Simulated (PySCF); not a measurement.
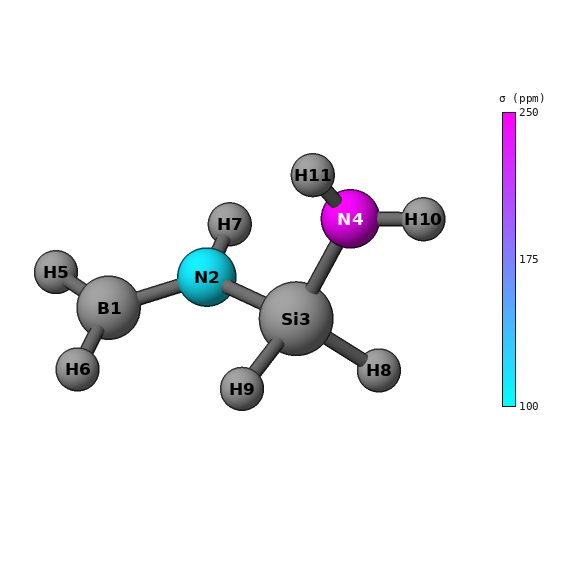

Atoms are coloured by their isotropic NMR shieldings (N only, the others grey). Computed geometry: PBE0-D3(BJ)/def2-SVP optimisation. No frequency run is at hand to confirm it as a minimum. Properties computed with GIAO PBE0/pcSseg-1 NMR shielding, non-relativistic, IEF-PCM tetrahydrofuran (PySCF 2.14.0).

Give the isotropic NMR shieldings of the N atoms atom by atom.

```csv
atom,σ (ppm)
N2,113.9
N4,245.6
```

Timing: the PBE0/pcSseg-1 NMR shielding run behind this (11 atoms in its input) took 5.5 s of wall time on one thread of Arm Neoverse V1, with a peak memory of 0.54 GiB. The host was shared with other jobs, which can slow a run.
